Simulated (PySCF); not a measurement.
## Electronic structure of C5H7ClOSi2 in real space

Input

```
{"job": {"kind": "nmr", "xc": "PBE0", "basis": "pcSseg-1"}, "charge": 0, "multiplicity": 1}
C     -3.188831     0.313680    -2.297425
C     -2.532307     0.488486    -1.305692
Si    -1.513943     0.785390     0.210066
C      0.311740     0.989519    -0.225173
C      1.079434    -0.001333     0.237265
C      2.546255    -0.080170     0.004234
Cl     3.404955    -0.192441     1.571834
Si     0.113904    -1.301043     1.230599
O     -1.364081    -0.618833     1.057793
H     -3.763682     0.151769    -3.164304
H     -2.090735     1.771444     1.115333
H      0.721082     1.806900    -0.804141
H      2.810947    -0.984865    -0.546144
H      2.939243     0.797974    -0.511684
H      0.419922    -1.318433     2.653052
H      0.098498    -2.599099     0.565428
```

Command:

```sh
OMP_NUM_THREADS=1 python probes_run.py task.json out
```

Geometry: GFN2-xTB.

All numbers below come from PySCF, PBE0/pcSseg-1, SCF density, gas phase, non-relativistic.

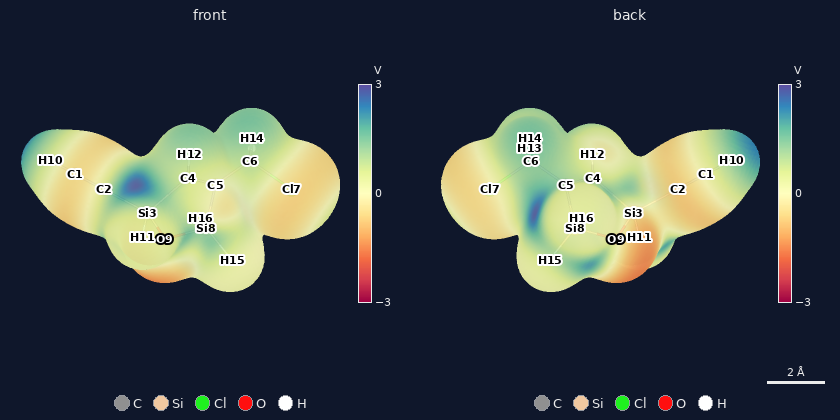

Figure 1. The electrostatic potential painted on the density surface at 0.004 e/bohr³, seen from the front and from behind; the colour scale runs from red (negative) to blue (positive).

Which sites attract a positive test charge, and which a negative one?

Answer. A positive charge is drawn to the negative regions and a negative charge to the positive ones. The most negative region (about −1.5 V) lies over O9, the most positive (about +2.6 V) over Si3 and Si8. Cl7 shows a σ-hole: about +0.6 V at the tip opposite its bond, against about −0.3 V on its flanks. O9 is a likely acceptor of a hydrogen bond.

How polar is the molecule by this calculation?

Answer. Its dipole moment is 2.51 D.

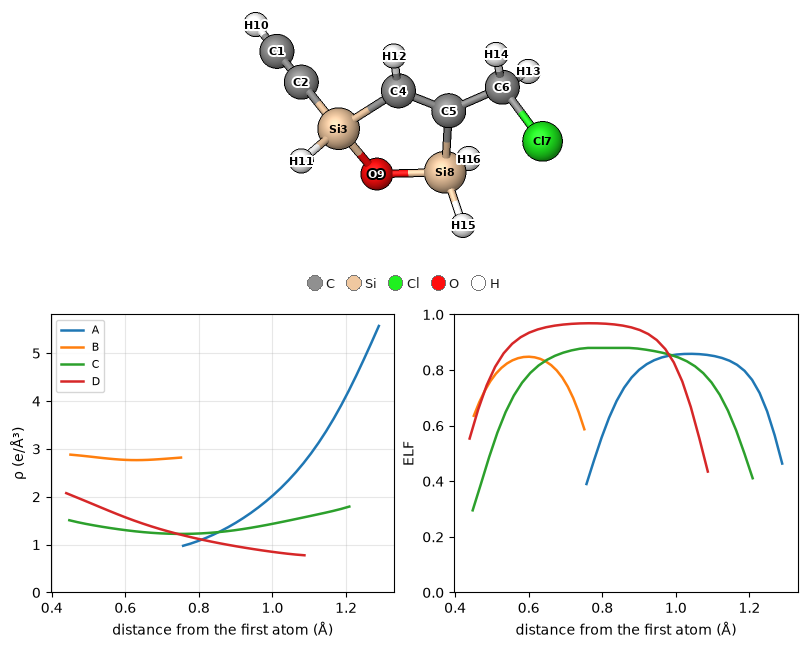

Figure 2. Electron density and ELF along straight lines between neighbouring atoms. The curves leave out the atomic cores. The structure is drawn too.

Which curve belongs to which contact (C–C, C–Cl, C–Si and Si–O)? The first atom named is at distance zero.

Answer. Curve A: Si–O (1.64 Å): ρ at the midpoint is about 1.1 e/Å³; the ELF peaks at about 0.85 between the atoms (a polar covalent bond). Curve B: C–C (1.20 Å): the density is about 2.8 e/Å³ at the midpoint; the ELF peaks at about 0.85 between the atoms (a multiple bond). Curve C: C–Cl (1.79 Å): ρ at the midpoint is about 1.3 e/Å³; the ELF peaks at about 0.90 between the atoms (a shared electron pair). Curve D: C–Si (1.85 Å): the density is about 0.94 e/Å³ at the midpoint; the ELF peaks at about 0.95 between the atoms: a covalent bond.

Run time: the PBE0/pcSseg-1 NMR shielding run behind this (16 atoms in its input) needed 89 s of wall time on one thread of Arm Neoverse N1, with a peak memory of 0.95 GiB. The host was shared with other jobs.
